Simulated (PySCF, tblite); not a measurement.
# C₂H₂: bond homolysis

Wanted: bond homolysis for C₂H₂ (`C#C`).

Computed with tblite 0.8.0 and PySCF 2.14.0 and routines of our own; the level stands in each step. Atoms count from 0.

## (1) The starting structure

4 atoms, charge 0, multiplicity 1; geometry from: start built from the parent or by distance geometry.

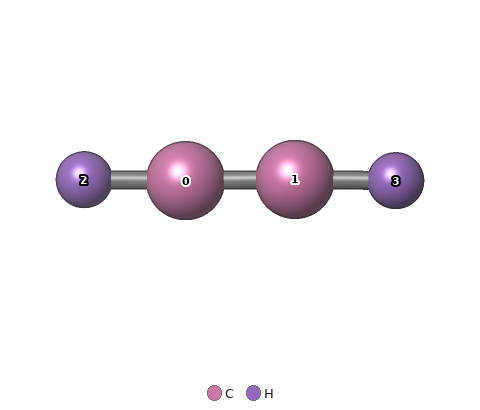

The starting geometry (carbon pink, hydrogen purple).

## (2) Relaxing the molecule with GFN2-xTB

The job: settings as JSON, then the geometry in Å.

```
{"job": {"kind": "relax", "xc": "GFN2-xTB", "basis": "xTB"}, "charge": 0, "multiplicity": 1}
C     -0.537100     0.070500    -0.190800
C      0.550100    -0.069200     0.165700
H     -1.535700     0.213000    -0.536200
H      1.543200    -0.204800     0.515600
```

Run with:

```console
$ OMP_NUM_THREADS=1 python redox_run.py task.json out
```

This one command runs all jobs of the session in turn.

The program printed:

```text
step      E/eV     max force
  0    -141.57026    5.913
  1    -140.72728   13.541
  2    -141.67313    1.586
  3    -141.68235    0.489
  4    -141.68326    0.034
  5    -141.68329    0.030
  6    -141.68345    0.025
  7    -141.68347    0.020
  8    -141.68348    0.004
```

Along the way: (the energy doesn't fall at every step)

```tsv
step	energy from step 0 (eV)	largest force (eV/Å)
0	0.0000	5.9130
1	0.8430	13.5408
2	-0.1029	1.5861
3	-0.1121	0.4889
4	-0.1130	0.0338
5	-0.1130	0.0304
6	-0.1132	0.0250
7	-0.1132	0.0199
8	-0.1132	0.0036
```

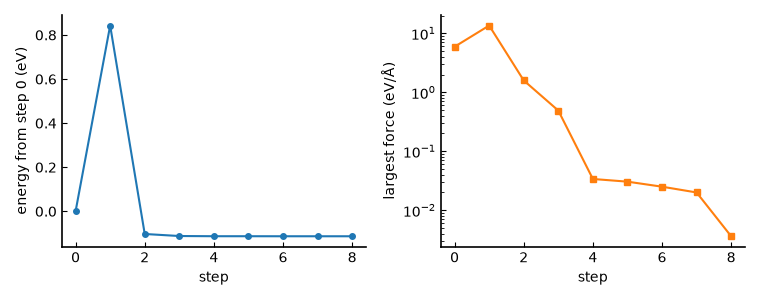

Energy and largest force along the relaxation.

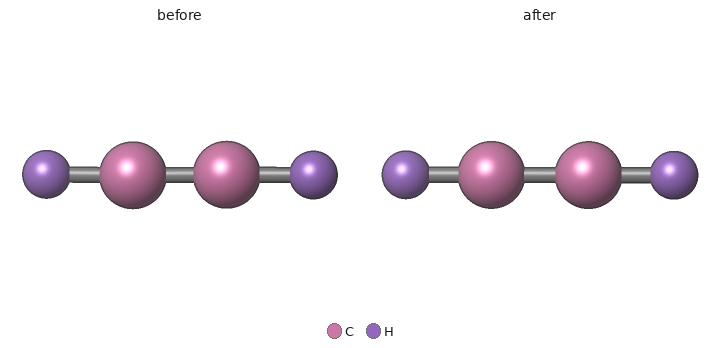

The geometry before (left) and after (right).

Distances of close pairs at the start and the end, largest changes first:

```tsv
bond	before (Å)	after (Å)	change (Å)
C0–C1	1.153	1.194	+0.041
C0–H2	1.066	1.050	-0.017
C1–H3	1.062	1.050	-0.012
```

The final coordinates are the input of the step that follows.

## (3) Vibrational analysis with GFN2-xTB

The job: settings as JSON, then the geometry in Å.

```
{"job": {"kind": "ir", "xc": "GFN2-xTB", "basis": "xTB"}, "charge": 0, "multiplicity": 1}
C     -0.555408     0.078090    -0.202030
C      0.565619    -0.073193     0.179295
H     -1.541173     0.210863    -0.537211
H      1.551430    -0.206214     0.514238
```

The program printed:

```text
mode    cm-1     km/mol
  1     491.5      0.00
  2     491.7      0.00
  3     848.5     36.90
  4     848.6     36.90
  5    2156.6      0.00
  6    3353.1      1.00
  7    3429.3      0.00
ZPE 69.499  H(298)-E 79.730  G(298)-E 19.506 kJ/mol  S 201.99 J/(mol K)
```

The strongest bands and the atoms that carry them (share of the mass-weighted mode):

```tsv
cm⁻¹	km/mol	atoms
848	36.9	H2 46 %, H3 46 %
849	36.9	H2 46 %, H3 46 %
3353	1.0	H2 46 %, H3 46 %
```

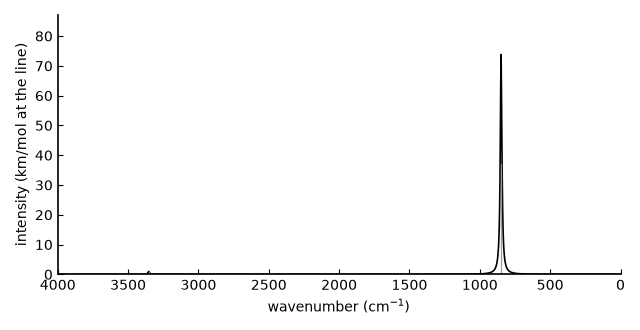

The infrared spectrum from these modes, unscaled. Lines are broadened to a width of 14 cm⁻¹ (Lorentzian).

## (4) Optimising the geometry at PBE0-D3(BJ)/def2-SVP

The job: settings as JSON, then the geometry in Å.

```
{"job": {"xc": "PBE0", "basis": "def2-SVP", "d3": "d3bj", "grid": 1, "kind": "geom"}, "charge": 0, "multiplicity": 1}
C     -0.555408     0.078090    -0.202030
C      0.565619    -0.073193     0.179295
H     -1.541173     0.210863    -0.537211
H      1.551430    -0.206214     0.514238
```

The program printed:

```text
step   0  E = -77.16815455  max force = 0.019803
step   1  E = -77.16957336  max force = 0.004055
step   2  E = -77.16958371  max force = 0.000070
optimisation converged
```

Wall time 0.9 s (1 thread of Arm Neoverse V2, shared host).

Along the way:

```tsv
step	energy from step 0 (eV)	largest force component (eV/Å)
0	0.0000	1.0183
1	-0.0386	0.2085
2	-0.0389	0.0036
```

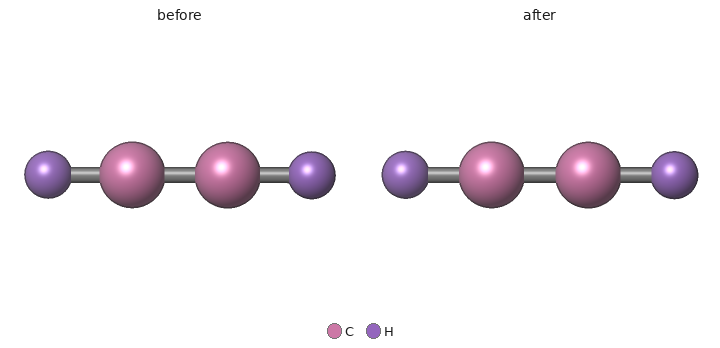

Before and after, at one scale.

Distances of close pairs at the start and the end, largest changes first:

```tsv
bond	before (Å)	after (Å)	change (Å)
C1–H3	1.050	1.075	+0.025
C0–H2	1.050	1.075	+0.025
C0–C1	1.194	1.209	+0.015
```

The next job starts from the end point, and lists it.

```tsv
at the end point	value
point group (found at 0.08 Å tolerance)	Dinfh
rotational constants (GHz, main isotopes)	34.976, 34.976
dipole moment (D)	0.00
```

## (5) Harmonic vibrations (C₂H₂): PBE0-D3(BJ)/def2-SVP

The job: settings as JSON, then the geometry in Å.

```
{"job": {"xc": "PBE0", "basis": "def2-SVP", "d3": "d3bj", "grid": 2, "kind": "hessian"}, "charge": 0, "multiplicity": 1}
C     -0.562486     0.078386    -0.204388
C      0.572731    -0.073593     0.181555
H     -1.572156     0.214002    -0.547709
H      1.582407    -0.209248     0.524839
```

The program printed:

```text
coarse grid: 3416 points
cycle   1  E = -77.1362575187  dE =  8.294e-02  |g| = 2.698e-01  |ddm| = 2.132e+00
cycle   2  E = -77.1437305256  dE = -7.473e-03  |g| = 2.087e-01  |ddm| = 5.711e-01
cycle   3  E = -77.1559849797  dE = -1.225e-02  |g| = 1.000e-02  |ddm| = 2.031e-01
cycle   4  E = -77.1560166261  dE = -3.165e-05  |g| = 1.308e-03  |ddm| = 1.380e-02
cycle   5  E = -77.1560171071  dE = -4.811e-07  |g| = 4.123e-05  |ddm| = 2.057e-03
final grid: 33160 points
cycle   6  E = -77.1695923641  dE = -8.019e-06  |g| = 2.640e-03  |ddm| = 1.032e-02
cycle   7  E = -77.1695931313  dE = -7.672e-07  |g| = 2.185e-03  |ddm| = 4.885e-03
cycle   8  E = -77.1695945396  dE = -1.408e-06  |g| = 5.222e-05  |ddm| = 2.120e-03
cycle   9  E = -77.1695945400  dE = -3.848e-10  |g| = 2.635e-05  |ddm| = 6.932e-05
cycle  10  E = -77.1695945400  dE = -5.592e-11  |g| = 2.184e-05  |ddm| = 3.413e-05
cycle  11  E = -77.1695945401  dE = -1.251e-10  |g| = 2.074e-07  |ddm| = 1.575e-05
cycle  12  E = -77.1695945401  dE = -7.105e-14  |g| = 1.442e-08  |ddm| = 4.133e-07
converged SCF energy = -77.1695945401

mode    cm-1
  1     694.0
  2     694.0
  3     780.4
  4     780.5
  5    2084.6
  6    3432.0
  7    3534.7
ZPE 71.778  H(298)-E 81.502  G(298)-E 21.987 kJ/mol  S 199.62 J/(mol K)
```

Wall time 3.9 s (1 thread of Arm Neoverse V2, shared host).

Zero-point energy 71.78 kJ/mol (xTB gave 69.50).

## (6) Single point (C2H2): wB97X-D3(BJ)/def2-TZVP

Geometry: PBE0-D3(BJ)/def2-SVP.

The job: settings as JSON, then the geometry in Å.

```
{"job": {"kind": "sp", "xc": "wB97X", "basis": "def2-TZVP", "d3": "d3bj", "grid": 2}, "charge": 0, "multiplicity": 1}
C     -0.562486     0.078386    -0.204388
C      0.572731    -0.073593     0.181555
H     -1.572156     0.214002    -0.547709
H      1.582407    -0.209248     0.524839
```

The program printed:

```text
coarse grid: 3416 points
cycle   1  E = -77.3825769307  dE =  8.347e-02  |g| = 2.287e-01  |ddm| = 1.614e+00
cycle   2  E = -77.3945971638  dE = -1.202e-02  |g| = 1.015e-01  |ddm| = 2.323e-01
cycle   3  E = -77.3970273102  dE = -2.430e-03  |g| = 1.630e-02  |ddm| = 9.821e-02
cycle   4  E = -77.3971115100  dE = -8.420e-05  |g| = 2.288e-03  |ddm| = 4.685e-02
cycle   5  E = -77.3971138100  dE = -2.300e-06  |g| = 2.389e-04  |ddm| = 1.063e-02
final grid: 33160 points
cycle   6  E = -77.3919117776  dE = -1.182e-05  |g| = 1.015e-03  |ddm| = 2.904e-02
cycle   7  E = -77.3919119835  dE = -2.058e-07  |g| = 3.538e-04  |ddm| = 1.705e-03
cycle   8  E = -77.3919120095  dE = -2.603e-08  |g| = 1.006e-04  |ddm| = 4.750e-04
cycle   9  E = -77.3919120125  dE = -2.961e-09  |g| = 1.013e-05  |ddm| = 1.511e-04
converged SCF energy = -77.3919120125
```

Run time: 1 s. Hardware: 1 thread of Arm Neoverse V2, shared host.

The fields below are evaluated on a grid from the run's orbitals.

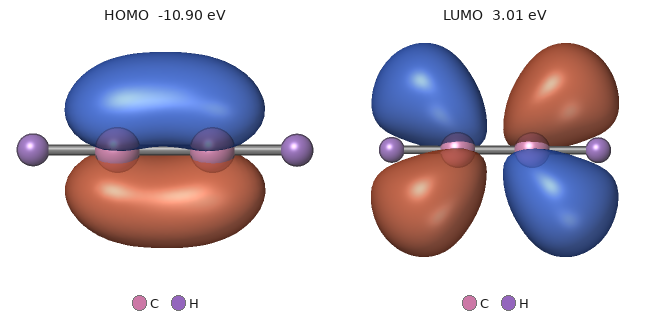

Frontier orbitals at wB97X/def2-TZVP; each surface holds 70 % of the orbital's density, blue and red mark the sign.

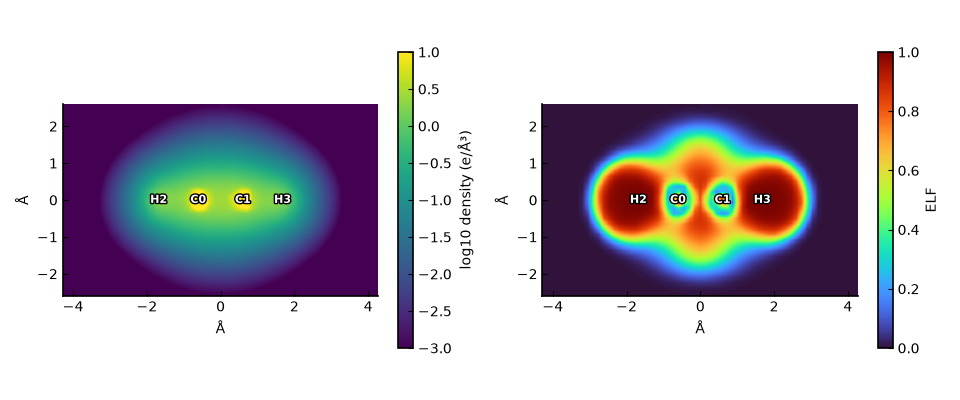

Density (left) and ELF (right) in a plane through or near 4 of the atoms.

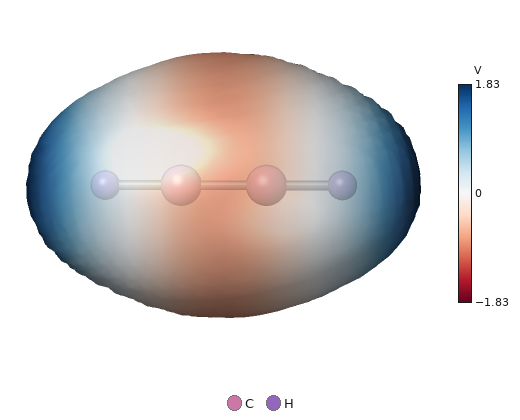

The potential that a unit positive charge feels on the 0.002 e/bohr³ surface, from -0.80 V near C1 to 1.83 V near H3.

## (7) Geometry optimisation with GFN2-xTB

This step treats C₂H radical, labelled `[C]#C` (the label fixes atoms and charge, not where charge and spin sit).

The job: settings as JSON, then the geometry in Å.

```
{"job": {"kind": "relax", "xc": "GFN2-xTB", "basis": "xTB"}, "charge": 0, "multiplicity": 2}
C     -0.546200     0.072300    -0.209700
C      0.562000    -0.064900     0.158500
H      1.599900    -0.216900     0.528000
```

The program printed:

```text
step      E/eV     max force
  0    -124.51386    3.316
  1    -124.40362    5.895
  2    -124.56725    0.589
  3    -124.57075    0.167
  4    -124.57097    0.022
  5    -124.57098    0.022
  6    -124.57111    0.043
  7    -124.57112    0.016
  8    -124.57112    0.000
```

The steps of the relaxation: (the energy doesn't fall at every step)

```tsv
step	energy from step 0 (eV)	largest force (eV/Å)
0	0.0000	3.3163
1	0.1102	5.8953
2	-0.0534	0.5890
3	-0.0569	0.1674
4	-0.0571	0.0218
5	-0.0571	0.0216
6	-0.0573	0.0428
7	-0.0573	0.0159
8	-0.0573	0.0000
```

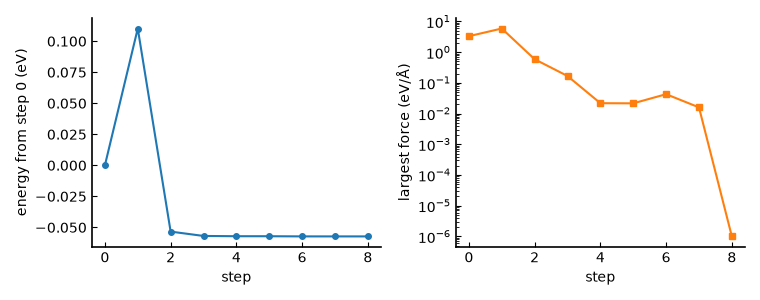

Energy and force, step by step.

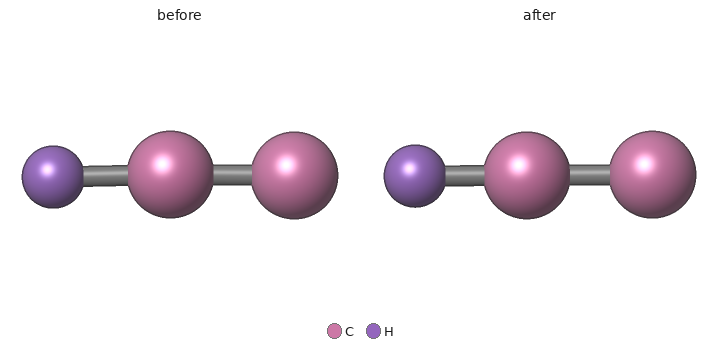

The geometry before (left) and after (right).

Distances of close pairs at the start and the end, largest changes first:

```tsv
bond	before (Å)	after (Å)	change (Å)
C1–H2	1.112	1.059	-0.053
C0–C1	1.176	1.192	+0.016
```

The final coordinates are the input of the step that follows.

## (8) Infrared spectrum with GFN2-xTB

The job: settings as JSON, then the geometry in Å.

```
{"job": {"kind": "ir", "xc": "GFN2-xTB", "basis": "xTB"}, "charge": 0, "multiplicity": 2}
C     -0.538209     0.074853    -0.210769
C      0.580107    -0.075441     0.173252
H      1.573715    -0.208943     0.514417
```

The program printed:

```text
mode    cm-1     km/mol
  1     396.9      5.53
  2     397.2      5.53
  3    2203.7      0.64
  4    3231.3     27.01
ZPE 37.258  H(298)-E 47.575  G(298)-E -15.686 kJ/mol  S 212.18 J/(mol K)
```

The strongest bands and the atoms that carry them (share of the mass-weighted mode):

```tsv
cm⁻¹	km/mol	atoms
397	5.5	H2 73 %, C1 22 %
397	5.5	H2 73 %, C1 22 %
2204	0.6	C0 51 %, C1 39 %, H2 10 %
3231	27.0	H2 86 %, C1 13 %
```

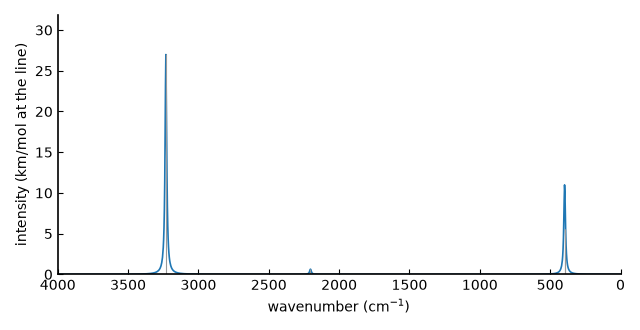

The infrared spectrum from these modes, unscaled. Lines are broadened to a width of 14 cm⁻¹ (Lorentzian).

## (9) Relaxing the molecule at PBE0-D3(BJ)/def2-SVP

This step treats C₂H radical, labelled `[C]#C` (the label fixes atoms and charge, not where charge and spin sit).

The job: settings as JSON, then the geometry in Å.

```
{"job": {"xc": "PBE0", "basis": "def2-SVP", "d3": "d3bj", "grid": 1, "kind": "geom"}, "charge": 0, "multiplicity": 2}
C     -0.538209     0.074853    -0.210769
C      0.580107    -0.075441     0.173252
H      1.573715    -0.208943     0.514417
```

The program printed:

```text
step   0  E = -76.45019991  max force = 0.040957
step   1  E = -76.45123103  max force = 0.003073
step   2  E = -76.45123450  max force = 0.000330
optimisation converged
```

It took 0.9 s on 1 thread of Arm Neoverse V2, shared host.

Step by step:

```tsv
step	energy from step 0 (eV)	largest force component (eV/Å)
0	0.0000	2.1061
1	-0.0281	0.1580
2	-0.0282	0.0170
```

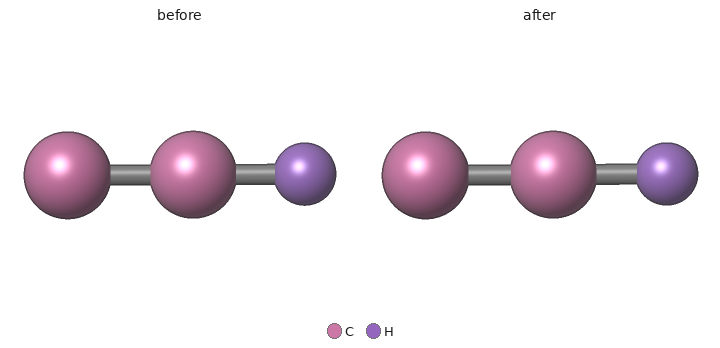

The geometry before (left) and after (right).

Close pairs (by a distance rule), those that changed most:

```tsv
bond	before (Å)	after (Å)	change (Å)
C0–C1	1.192	1.212	+0.020
C1–H2	1.059	1.076	+0.017
```

The end geometry stands in the next job.

```tsv
at the end point	value
point group (found at 0.08 Å tolerance)	Cinfv
rotational constants (GHz, main isotopes)	43.737, 43.737
dipole moment (D)	0.75
⟨S²⟩	0.792
```

## (10) Harmonic vibrations (C₂H radical): PBE0-D3(BJ)/def2-SVP

The job: settings as JSON, then the geometry in Å.

```
{"job": {"xc": "PBE0", "basis": "def2-SVP", "d3": "d3bj", "grid": 2, "kind": "hessian"}, "charge": 0, "multiplicity": 2}
C     -0.556480     0.076157    -0.216817
C      0.581200    -0.075307     0.173582
H      1.590939    -0.210324     0.520177
```

The program printed:

```text
coarse grid: 2792 points
cycle   1  E = -76.4114187430  dE =  1.484e-01  |g| = 2.081e-01  |ddm| = 1.437e+00
cycle   2  E = -76.3891705657  dE =  2.225e-02  |g| = 2.975e-01  |ddm| = 5.914e-01
cycle   3  E = -76.4318340223  dE = -4.266e-02  |g| = 9.463e-02  |ddm| = 2.775e-01
cycle   4  E = -76.4370524574  dE = -5.218e-03  |g| = 1.448e-02  |ddm| = 8.848e-02
cycle   5  E = -76.4374562219  dE = -4.038e-04  |g| = 6.845e-03  |ddm| = 2.938e-02
cycle   6  E = -76.4376511448  dE = -1.949e-04  |g| = 3.989e-03  |ddm| = 2.288e-02
cycle   7  E = -76.4377515230  dE = -1.004e-04  |g| = 5.921e-04  |ddm| = 2.945e-02
cycle   8  E = -76.4377529488  dE = -1.426e-06  |g| = 8.888e-05  |ddm| = 3.468e-03
final grid: 27792 points
cycle   9  E = -76.4512431442  dE = -5.216e-06  |g| = 1.528e-03  |ddm| = 5.436e-03
cycle  10  E = -76.4512424962  dE =  6.480e-07  |g| = 1.974e-03  |ddm| = 2.748e-03
cycle  11  E = -76.4512442784  dE = -1.782e-06  |g| = 6.820e-04  |ddm| = 1.798e-03
cycle  12  E = -76.4512445503  dE = -2.719e-07  |g| = 5.073e-05  |ddm| = 5.960e-04
cycle  13  E = -76.4512445581  dE = -7.837e-09  |g| = 3.165e-05  |ddm| = 1.277e-04
cycle  14  E = -76.4512445640  dE = -5.872e-09  |g| = 1.380e-05  |ddm| = 1.713e-04
cycle  15  E = -76.4512445654  dE = -1.443e-09  |g| = 3.365e-06  |ddm| = 1.235e-04
cycle  16  E = -76.4512445655  dE = -9.317e-11  |g| = 2.179e-06  |ddm| = 2.564e-05
converged SCF energy = -76.4512445655

mode    cm-1
  1     540.2
  2     540.9
  3    2105.1
  4    3475.4
ZPE 39.846  H(298)-E 49.551  G(298)-E -12.768 kJ/mol  S 209.02 J/(mol K)
```

Run time: 4.5 s. Hardware: 1 thread of Arm Neoverse V2, shared host.

Zero-point energy 39.85 kJ/mol (xTB gave 37.26).

## (11) Single point (C₂H radical): wB97X-D3(BJ)/def2-TZVP

Geometry: PBE0-D3(BJ)/def2-SVP.

The job: settings as JSON, then the geometry in Å.

```
{"job": {"kind": "sp", "xc": "wB97X", "basis": "def2-TZVP", "d3": "d3bj", "grid": 2}, "charge": 0, "multiplicity": 2}
C     -0.556480     0.076157    -0.216817
C      0.581200    -0.075307     0.173582
H      1.590939    -0.210324     0.520177
```

The program printed:

```text
coarse grid: 2792 points
cycle   1  E = -76.6444929042  dE =  1.246e-01  |g| = 1.607e-01  |ddm| = 1.054e+00
cycle   2  E = -76.6591032865  dE = -1.461e-02  |g| = 1.030e-01  |ddm| = 2.044e-01
cycle   3  E = -76.6638778844  dE = -4.775e-03  |g| = 5.508e-02  |ddm| = 7.958e-02
cycle   4  E = -76.6660556830  dE = -2.178e-03  |g| = 1.496e-02  |ddm| = 5.678e-02
cycle   5  E = -76.6665557517  dE = -5.001e-04  |g| = 7.144e-03  |ddm| = 3.228e-02
cycle   6  E = -76.6667179425  dE = -1.622e-04  |g| = 4.375e-03  |ddm| = 1.353e-02
cycle   7  E = -76.6668121391  dE = -9.420e-05  |g| = 2.037e-03  |ddm| = 1.352e-02
cycle   8  E = -76.6668369727  dE = -2.483e-05  |g| = 5.531e-04  |ddm| = 9.833e-03
cycle   9  E = -76.6668384789  dE = -1.506e-06  |g| = 2.066e-04  |ddm| = 2.182e-03
final grid: 27792 points
cycle  10  E = -76.6620026679  dE = -8.920e-06  |g| = 7.484e-04  |ddm| = 1.240e-02
cycle  11  E = -76.6620028790  dE = -2.111e-07  |g| = 6.417e-04  |ddm| = 1.069e-03
cycle  12  E = -76.6620030878  dE = -2.088e-07  |g| = 2.217e-04  |ddm| = 4.068e-04
cycle  13  E = -76.6620031643  dE = -7.652e-08  |g| = 1.002e-04  |ddm| = 2.460e-04
cycle  14  E = -76.6620032121  dE = -4.772e-08  |g| = 6.082e-05  |ddm| = 2.540e-04
cycle  15  E = -76.6620032367  dE = -2.461e-08  |g| = 2.883e-05  |ddm| = 2.491e-04
cycle  16  E = -76.6620032433  dE = -6.652e-09  |g| = 1.883e-05  |ddm| = 1.291e-04
converged SCF energy = -76.6620032433
```

Wall time 1.1 s (1 thread of Arm Neoverse V2, shared host).

## (12) Bond homolysis: wB97X-D3(BJ)/def2-TZVP

This step combines the energies above: geometries from PBE0-D3(BJ)/def2-SVP, zero-point and thermal terms from PBE0-D3(BJ)/def2-SVP.

The job: settings as JSON, then the geometry in Å.

```
{"job": {"kind": "bd", "cap": 8, "geom": {"xc": "PBE0", "basis": "def2-SVP", "d3": "d3bj", "grid": 1}, "hess": 1, "level": {"xc": "wB97X", "basis": "def2-TZVP", "d3": "d3bj"}}, "charge": 0, "multiplicity": 1}
C     -0.562486     0.078386    -0.204388
C      0.572731    -0.073593     0.181555
H     -1.572156     0.214002    -0.547709
H      1.582407    -0.209248     0.524839
```

Output (the driver's rows laid out field by field):

```text
homolysis bond by bond, wB97X-D3(BJ)/def2-TZVP // PBE0-D3(BJ)/def2-SVP

row 1
  atoms                   0 2
  elements                C H
  length                  1.075
  fragments               formula C2H, charge 0, multiplicity 2, smiles [C]#C, kept yes, pieces 1, point_group Cinfv, largest_spin C 1.181; formula H, charge 0, multiplicity 2, smiles [H], kept yes, pieces 1
  electronic              590.36
  zero_kelvin             558.43
  enthalpy                564.61
  free_energy             527.6
```

Run time: 13 s. Hardware: 1 thread of Arm Neoverse V2, shared host.

Some single points behind these values are not shown above.

Dissociation energies (kJ/mol, gas phase, 298 K for the thermal columns):

```tsv
bond	fragments	electronic	enthalpy	free energy
C0–H2	[C]#C + [H]	590.4	564.6	527.6
```

(Part 1 of 2 ends here.)
